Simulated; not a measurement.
# Thickness series of a NbN/SiC/Mo junction, part 5 of 7

How fast does the current through NbN/SiC/Mo fall with each added layer? The lower electrode is NbN rock salt(001), the upper one Mo bcc(001); the barrier is SiC zinc blende(001) (Si and Si faces). In the first transport cell, after relaxation, the nearest pair of electrode and barrier is Nb–Si at 2.75 Å, at a slant, at the lower face and Mo–Si at 2.65 Å, at a slant, at the upper one. All share a net of side 3.111 Å, which strains the lower electrode by -0.5 %, the upper one by -1.2 % and the barrier by +0.4 %, against typed lattice constants near PBE's. The first steps treat the bulk electrodes alone.

PBE DFT, plane waves, PAW files (the session's first sound run).

So far, transmission at the Fermi level (a spin, zone mean): step 5 (the open system: T(E)) 0.00249; step 6 (40 atoms, atomic planes in the barrier 5, gap between the …) 0.0501; step 7 (42 atoms, atomic planes in the barrier 7, gap between the …) 0.0104.

### 8. Conductance on a fine mesh, 44 atoms

Level of this step: PBE DFT, plane waves, PAW files; ballistic transmission by layer matching between semi-infinite leads.

System of this step: NbN/SiC/Mo. The cell holds 44 atoms: 12 N, 12 Nb, 5 Si, 4 C and 11 Mo. Its edges and angles: a = 3.111 Å, b = 3.111 Å, c = 66.954 Å, α = 90.0°, β = 90.0°, γ = 90.0°. Regions: left electrode, 24 atoms (12 N and 12 Nb); barrier, 9 atoms (5 Si and 4 C); right electrode, 11 atoms (11 Mo). Vacuum lies along c.

Barrier layers are added or taken out in the middle, and the relaxed faces stay.

Input file input.yaml:

```yaml
crystal:
  lattice:
    - [3.111, 0.0, 0.0]
    - [0.0, 3.111, 0.0]
    - [0.0, 0.0, 66.9540478883]
  atoms:
    - { symbol: "N", position: [0.5, 0.5, 0.1045493173] }
    - { symbol: Nb, position: [0.0, 0.0, 0.1045493173] }
    - { symbol: "N", position: [0.0, 0.0, 0.1376557482] }
    - { symbol: Nb, position: [0.5, 0.5, 0.1376557482] }
    - { symbol: "N", position: [0.5, 0.5, 0.170762179] }
    - { symbol: Nb, position: [0.0, 0.0, 0.170762179] }
    - { symbol: "N", position: [0.0, 0.0, 0.2038686099] }
    - { symbol: Nb, position: [0.5, 0.5, 0.2038686099] }
    - { symbol: "N", position: [0.5, 0.5, 0.2369750408] }
    - { symbol: Nb, position: [0.0, 0.0, 0.2369750408] }
    - { symbol: "N", position: [0.0, 0.0, 0.2700814716] }
    - { symbol: Nb, position: [0.5, 0.5, 0.2700814716] }
    - { symbol: "N", position: [0.5, 0.5, 0.3031879025] }
    - { symbol: Nb, position: [0.0, 0.0, 0.3031879025] }
    - { symbol: "N", position: [0.0, 0.0, 0.3362943333] }
    - { symbol: Nb, position: [0.5, 0.5, 0.3362943333] }
    - { symbol: "N", position: [0.5, 0.5, 0.3694007642] }
    - { symbol: Nb, position: [0.0, 0.0, 0.3694007642] }
    - { symbol: "N", position: [0.0, 0.0, 0.402507195] }
    - { symbol: Nb, position: [0.5, 0.5, 0.402507195] }
    - { symbol: "N", position: [0.5, 0.5, 0.4356136259] }
    - { symbol: Nb, position: [0.0, 0.0, 0.4356136259] }
    - { symbol: "N", position: [0.0, 0.0, 0.4678511932] }
    - { symbol: Nb, position: [0.5, 0.5, 0.4705337065] }
    - { symbol: Si, position: [0.5, 0.0, 0.5043326737] }
    - { symbol: C, position: [0.0, 0.0, 0.5206654066] }
    - { symbol: Si, position: [0.0, 0.5, 0.5368742417] }
    - { symbol: C, position: [0.5, 0.5, 0.5532033519] }
    - { symbol: Si, position: [0.5, 0.0, 0.5694781655] }
    - { symbol: C, position: [0.0, 0.0, 0.5858038899] }
    - { symbol: Si, position: [0.0, 0.5, 0.6020122962] }
    - { symbol: C, position: [0.5, 0.5, 0.6183518689] }
    - { symbol: Si, position: [0.5, 0.0, 0.6359312514] }
    - { symbol: Mo, position: [0.0, 0.5, 0.6580654328] }
    - { symbol: Mo, position: [0.5, 0.0, 0.6806736782] }
    - { symbol: Mo, position: [0.0, 0.5, 0.7045377898] }
    - { symbol: Mo, position: [0.5, 0.0, 0.7284019014] }
    - { symbol: Mo, position: [0.0, 0.5, 0.752266013] }
    - { symbol: Mo, position: [0.5, 0.0, 0.7761301246] }
    - { symbol: Mo, position: [0.0, 0.5, 0.7999942362] }
    - { symbol: Mo, position: [0.5, 0.0, 0.8238583478] }
    - { symbol: Mo, position: [0.0, 0.5, 0.8477224594] }
    - { symbol: Mo, position: [0.5, 0.0, 0.871586571] }
    - { symbol: Mo, position: [0.0, 0.5, 0.8954506827] }
kpoints:
  mp_grid: { grid: [10, 10, 1] }
scf:
  occupations: { method: fermi_dirac, width: 0.1 }
  max_iter: 150
hamiltonian:
  xc: pbe
output:
  transmission:
    kmesh: [26, 26]
    e_range: [-0.26, 0.27]
    de: 0.0375
    leads: [[10, 12], [38, 39]]
```

Run with:

```bash
dft run input.yaml --threads 4 --pin off --max-ram 12288MiB --backend cpu --events-out ev --progress --plain --runs-dir out
```

Numbers of over 12 decimals in the logs are rounded to 6 here.

Output:

```text
[...]
Crystal: 44 atoms, lattice volume = 648.003 Å³
Basis set: ecut = 420 eV, 12775 PW (Γ)
Bands: 247, of which v1, the nominal top of the filled ones, is band 203 counted from 1 (202 counted from 0)
Symmetry: 4 space group operations
[...]
k-points: 36 of 100
[...]
channels       : 1.813609e0 a spin
[...]
slowest decay  : 0.0012 /Å at (0.3846, 0.4231)
[...]
filled         : 19.5 meV under the level at which it is neutral
    channels       : 1.547337e0 a spin
[...]
slowest decay  : 0.0282 /Å at (0.1923, 0.5000)
  junction   : crystal 0 to crystal 1, 18.49 to 51.86 Å
    transmission   : 2.971759e-3 a spin
[...]
resistance     : 4.0647e-1 Ω µm² beyond half of each lead's own
[key lines of the parts left out:]
SCF converged after 10 iterations
Free energy (F): -117954.624104 eV
Fermi energy:    14.585344 eV
```

Run time: 19 min. Hardware: 4 threads of Arm Neoverse V1, shared host; peak memory 5.9 GiB.

G = 2.5e12 S/m² (1/G = 0.407 Ω µm²), 0.28 times the step before of this kind. The largest error estimate is 25 %, from the leads' potential steps. In the worse lead the potential repeats within 24.7 meV, which the program lets pass, though it still puts 25 % of error on the junction's conductance through them.

### 9. Conductance, 46 atoms

System of this step: NbN/SiC/Mo. The cell holds 46 atoms: 12 N, 12 Nb, 6 Si, 5 C and 11 Mo. Its edges and angles: a = 3.111 Å, b = 3.111 Å, c = 69.137 Å, α = 90.0°, β = 90.0°, γ = 90.0°. Regions: left electrode, 24 atoms (12 N and 12 Nb); barrier, 11 atoms (6 Si and 5 C); right electrode, 11 atoms (11 Mo). Vacuum lies along c.

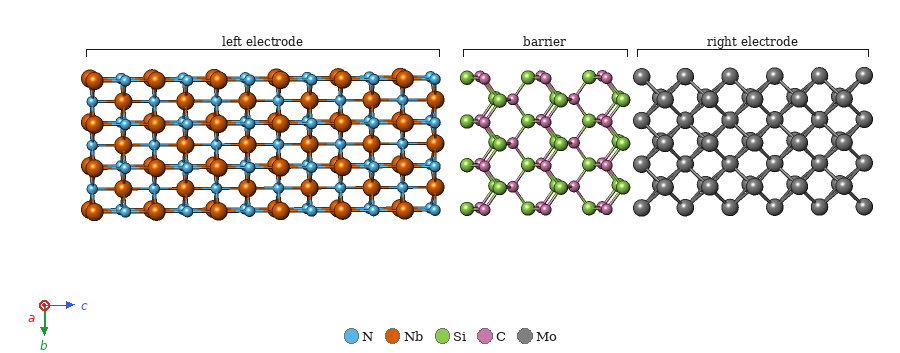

The cell of this step (nitrogen blue, niobium orange, silicon green, carbon pink, molybdenum grey). 1×3×1 cells are drawn. Some periodic images of atoms are drawn too.

Barrier layers are added or taken out in the middle, and the relaxed faces stay.

Input file input.yaml:

```yaml
crystal:
  lattice:
    - [3.111, 0.0, 0.0]
    - [0.0, 3.111, 0.0]
    - [0.0, 0.0, 69.1367858681]
  atoms:
    - { symbol: "N", position: [0.5, 0.5, 0.1012485598] }
    - { symbol: Nb, position: [0.0, 0.0, 0.1012485598] }
    - { symbol: "N", position: [0.0, 0.0, 0.1333097777] }
    - { symbol: Nb, position: [0.5, 0.5, 0.1333097777] }
    - { symbol: "N", position: [0.5, 0.5, 0.1653709956] }
    - { symbol: Nb, position: [0.0, 0.0, 0.1653709956] }
    - { symbol: "N", position: [0.0, 0.0, 0.1974322135] }
    - { symbol: Nb, position: [0.5, 0.5, 0.1974322135] }
    - { symbol: "N", position: [0.5, 0.5, 0.2294934314] }
    - { symbol: Nb, position: [0.0, 0.0, 0.2294934314] }
    - { symbol: "N", position: [0.0, 0.0, 0.2615546493] }
    - { symbol: Nb, position: [0.5, 0.5, 0.2615546493] }
    - { symbol: "N", position: [0.5, 0.5, 0.2936158672] }
    - { symbol: Nb, position: [0.0, 0.0, 0.2936158672] }
    - { symbol: "N", position: [0.0, 0.0, 0.3256770851] }
    - { symbol: Nb, position: [0.5, 0.5, 0.3256770851] }
    - { symbol: "N", position: [0.5, 0.5, 0.357738303] }
    - { symbol: Nb, position: [0.0, 0.0, 0.357738303] }
    - { symbol: "N", position: [0.0, 0.0, 0.3897995209] }
    - { symbol: Nb, position: [0.5, 0.5, 0.3897995209] }
    - { symbol: "N", position: [0.5, 0.5, 0.4218607388] }
    - { symbol: Nb, position: [0.0, 0.0, 0.4218607388] }
    - { symbol: "N", position: [0.0, 0.0, 0.4530805244] }
    - { symbol: Nb, position: [0.5, 0.5, 0.4556783472] }
    - { symbol: Si, position: [0.5, 0.0, 0.4884102372] }
    - { symbol: C, position: [0.0, 0.0, 0.5042273246] }
    - { symbol: Si, position: [0.0, 0.5, 0.5199244257] }
    - { symbol: C, position: [0.5, 0.5, 0.5357380048] }
    - { symbol: Si, position: [0.5, 0.0, 0.5514990014] }
    - { symbol: C, position: [0.0, 0.0, 0.5673093015] }
    - { symbol: Si, position: [0.0, 0.5, 0.5830702981] }
    - { symbol: C, position: [0.5, 0.5, 0.5988805982] }
    - { symbol: Si, position: [0.5, 0.0, 0.6145772841] }
    - { symbol: C, position: [0.0, 0.0, 0.6304009953] }
    - { symbol: Si, position: [0.0, 0.5, 0.6474253739] }
    - { symbol: Mo, position: [0.5, 0.0, 0.6688607505] }
    - { symbol: Mo, position: [0.0, 0.5, 0.6907552242] }
    - { symbol: Mo, position: [0.5, 0.0, 0.7138659149] }
    - { symbol: Mo, position: [0.0, 0.5, 0.7369766055] }
    - { symbol: Mo, position: [0.5, 0.0, 0.7600872962] }
    - { symbol: Mo, position: [0.0, 0.5, 0.7831979869] }
    - { symbol: Mo, position: [0.5, 0.0, 0.8063086775] }
    - { symbol: Mo, position: [0.0, 0.5, 0.8294193682] }
    - { symbol: Mo, position: [0.5, 0.0, 0.8525300588] }
    - { symbol: Mo, position: [0.0, 0.5, 0.8756407495] }
    - { symbol: Mo, position: [0.5, 0.0, 0.8987514402] }
kpoints:
  mp_grid: { grid: [10, 10, 1] }
scf:
  occupations: { method: fermi_dirac, width: 0.1 }
  max_iter: 150
hamiltonian:
  xc: pbe
output:
  transmission:
    kmesh: [26, 26]
    e_range: [-0.26, 0.27]
    de: 0.0375
    leads: [[10, 12], [40, 41]]
```

Output:

```text
Engine: dft, aarch64-unknown-linux-gnu
Pseudopotentials: kind: paw
Pseudopotential: N, paw, valence charge 5, recommended cutoff 420 eV (normal), N.paw
Pseudopotential: Nb, paw, valence charge 13, recommended cutoff 420 eV (normal), Nb.paw
Pseudopotential: Si, paw, valence charge 4, recommended cutoff 420 eV (normal), Si.paw
Pseudopotential: C, paw, valence charge 4, recommended cutoff 420 eV (normal), C.paw
Pseudopotential: Mo, paw, valence charge 14, recommended cutoff 420 eV (normal), Mo.paw
Functional definition: PBE
  parameter kappa = 0.804
  parameter beta = 0.066725
  exchange = pbe_x(kappa = kappa, mu = beta*pi^2/3)
  correlation = pbe_c(beta = beta)
Crystal: 46 atoms, lattice volume = 669.128 Å³
Basis set: ecut = 420 eV, 13183 PW (Γ)
Bands: 253, of which v1, the nominal top of the filled ones, is band 207 counted from 1 (206 counted from 0)
Symmetry: 4 space group operations
Space group: Pmm2 (ITA 25), of the structure as read, at distance tolerance 8.7e-5 Å
k-points: 36 of 100
Non-local potential: N, projectors of the file, l = 0: 2, l = 1: 2, l = 2: 1
Non-local potential: Nb, projectors of the file, l = 0: 3, l = 1: 2, l = 2: 2, l = 3: 1
Non-local potential: Si, projectors of the file, l = 0: 2, l = 1: 2, l = 2: 2
Non-local potential: C, projectors of the file, l = 0: 2, l = 1: 2, l = 2: 1
Non-local potential: Mo, projectors of the file, l = 0: 3, l = 1: 2, l = 2: 2, l = 3: 1
PAW form: soft (Blöchl's): semilocal exchange-correlation on the pseudo side does not see the compensation charge
PAW one-centre angular grid: N, 110 points (default); XC on 64 Gauss nodes
PAW one-centre angular grid: Nb, 590 points (default); XC on 64 Gauss nodes
PAW one-centre angular grid: Si, 110 points (default); XC on 64 Gauss nodes
PAW one-centre angular grid: C, 110 points (default); XC on 64 Gauss nodes
PAW one-centre angular grid: Mo, 590 points (default); XC on 64 Gauss nodes
Initial density: superposition of atomic densities (neutral atoms: chi_scale 0, normalization atom), corrected by the library's trained network
Initial wavefunctions: pseudopotential atomic-orbital guess
Functional: x = pbe(κ = 0.804, μ = 0.219515), c = pbe(β = 0.066725)
SCF iter   1: F=—  HF=-118842.060427 eV  |F-HF|=—  |Δ(HF+E_count)|=         —  Δρ=9.89e-3  dr2=4.25e1  ethr=1.77e-3  ⟨swp⟩=8.4  Hψ=41055  notcnv=0
preconditioner: auto → LDOS  [metal: Δε(μ)=0.001 eV  Ē_g=7.391 eV  σ=0.100 eV  W_gap=0.00  n_scr=186 (ndim 8)  ℏωp=21.8 eV  f_vac=0.157  D(μ)=20.65/eV (n_scr^D=160)  β→1.0]
SCF iter   2: F=—  HF=-118841.794263 eV  |F-HF|=—  |Δ(HF+E_count)|=   2.66e-1  Δρ=3.16e-3  dr2=8.29e-1  ethr=1.77e-3  ⟨swp⟩=2.5  Hψ=11152  notcnv=0
SCF iter   3: F=—  HF=-118841.790604 eV  |F-HF|=—  |Δ(HF+E_count)|=   3.66e-3  Δρ=1.43e-3  dr2=6.76e-2  ethr=2.00e-4  ⟨swp⟩=2.3  Hψ=13688  notcnv=0
SCF iter   4: F=—  HF=-118841.784426 eV  |F-HF|=—  |Δ(HF+E_count)|=   6.18e-3  Δρ=5.56e-4  dr2=1.08e-2  ethr=1.63e-5  ⟨swp⟩=2.9  Hψ=14429  notcnv=0
SCF iter   5: F=—  HF=-118841.782831 eV  |F-HF|=—  |Δ(HF+E_count)|=   1.59e-3  Δρ=1.50e-4  dr2=7.62e-4  ethr=2.61e-6  ⟨swp⟩=2.9  Hψ=14330  notcnv=0
SCF iter   6: F=—  HF=-118841.782835 eV  |F-HF|=—  |Δ(HF+E_count)|=   4.60e-6  Δρ=7.07e-5  dr2=2.86e-4  ethr=1.84e-7  ⟨swp⟩=2.2  Hψ=13136  notcnv=0
SCF iter   7: F=—  HF=-118841.782832 eV  |F-HF|=—  |Δ(HF+E_count)|=   3.14e-6  Δρ=3.75e-5  dr2=8.18e-5  ethr=6.91e-8  ⟨swp⟩=2.0  Hψ=11115  notcnv=0
SCF iter   8: F=—  HF=-118841.783389 eV  |F-HF|=—  |Δ(HF+E_count)|=   5.56e-4  Δρ=1.13e-5  dr2=6.65e-6  ethr=1.98e-8  ⟨swp⟩=2.0  Hψ=11394  notcnv=0
SCF iter   9: F=—  HF=-118841.783389 eV  |F-HF|=—  |Δ(HF+E_count)|=   5.48e-7  Δρ=5.30e-6  dr2=7.37e-7  ethr=1.61e-9  ⟨swp⟩=2.7  Hψ=13509  notcnv=0
SCF iter  10: F=—  HF=-118841.783389 eV  |F-HF|=—  |Δ(HF+E_count)|=   1.19e-9  Δρ=2.49e-6  dr2=2.11e-7  ethr=2.42e-11  ⟨swp⟩=8.5  Hψ=30025  notcnv=0
SCF iter  11: F=-118841.783389 eV  HF=-118841.783389 eV  |F-HF|=1.58e-8  |Δ(HF+E_count)|=   1.74e-8  Δρ=1.06e-6  dr2=4.11e-8  ethr=2.42e-11  ⟨swp⟩=3.0  Hψ=18562  notcnv=0
SCF 1 converged in 11 iterations: F = -118841.783389 eV  dr2 = 4.11e-8
[...]
transmission: 1255 of 12544 steps passed
transmission: 2509 of 12544 steps passed
[...]
transmission: 7527 of 12544 steps passed
WARN: the run was ended behind the SCF: a stop after 8336 completed steps of the transmission. The result of record stands; what else was asked for is given out only as far as it was finished by then, or is formed of that. The run will not end as completed
SCF converged after 11 iterations
Free energy (F): -118841.783389 eV
Harris-Foulkes:  -118841.783389 eV  (|F-HF|=1.58e-8)
Internal energy: -118841.076485 eV  (E = F + TS)
E sigma→0 (E₀):  -118841.429937 eV
Entropy (-TS):   -0.706904 eV (-15.367 meV/atom)
Fermi energy:    14.451081 eV
--- Per-component energies (eV) ---
  E_band       = -2700.735770
  E_kinetic    = 11890.411111
  E_local      = -414682.174541  (includes V_loc(G=0)·N_el)
  E_nonlocal   = 3821.372732
  E_hartree    = 203005.083062
  E_xc         = -5439.781254
  E_vxc        = -6601.188569  (∫ρ·V_xc dr)
  E_paw        = -77186.652218  (= ΣΔE_a)
  E_vpaw       = -3139.308850  (= ΣTr[D̂ρ^β])
  E_aug_tail   = 0.001634  (compensation charges beyond the density's cutoff)
  E_ewald      = 159750.662989
  E_smearing   = -0.706904  (= −TS)
  E_closure    = 0.000000  (closes the sum)
  Σ components = -118841.783389   (vs F -118841.783389, Δ=0.00e0)
--- Band table (eV; the first three rows and the last of 36) ---
  k-point 0: bands = [... 203 lower, 13.3723, 13.5254, 13.5507, 13.6848, 13.7070, 13.7788, 13.7836, 13.8610, ... 42 higher]
  k-point 1: bands = [... 203 lower, 13.3022, 13.3835, 13.6601, 13.6794, 13.7188, 13.7487, 13.7788, 14.0975, ... 42 higher]
  k-point 2: bands = [... 203 lower, 13.4896, 13.5754, 13.6365, 13.6727, 13.7480, 13.7829, 13.8721, 14.0763, ... 42 higher]
  k-point 35: bands = [... 203 lower, 14.3769, 14.6351, 14.9779, 14.9987, 15.0993, 15.3417, 15.4077, 15.6097, ... 42 higher]
Error: SIGTERM received: cancelled by the caller after 8336 completed steps of the transmission, in an analysis behind the self-consistent cycle: that cycle's result was reported, and what else the deck asks for behind it is given out only as far as it was finished by then, or is formed of that: a resume of the run directory makes the rest
```

Wall time 17 min (4 threads); peak memory 6.1 GiB.

The run was cut off at the time limit after its SCF cycle had converged; no result of it is taken.

The program's message: “Error: SIGTERM received: cancelled by the caller after 8336 completed steps of the transmission, in an analysis behind the self-consistent cycle: that cycle's result was reported, and what else the de …”

(Continued in part 6 of 7.)

[Logs are printed without paths, hosts, clocks, repeated set-up lines and the standing remarks that a program may print on its own settings, such as how far it seeks lower states.]

[Hosts, paths, dates, database ids (printed as entryN), source tags and the programs' standing remarks are cut or masked in the printed files.]
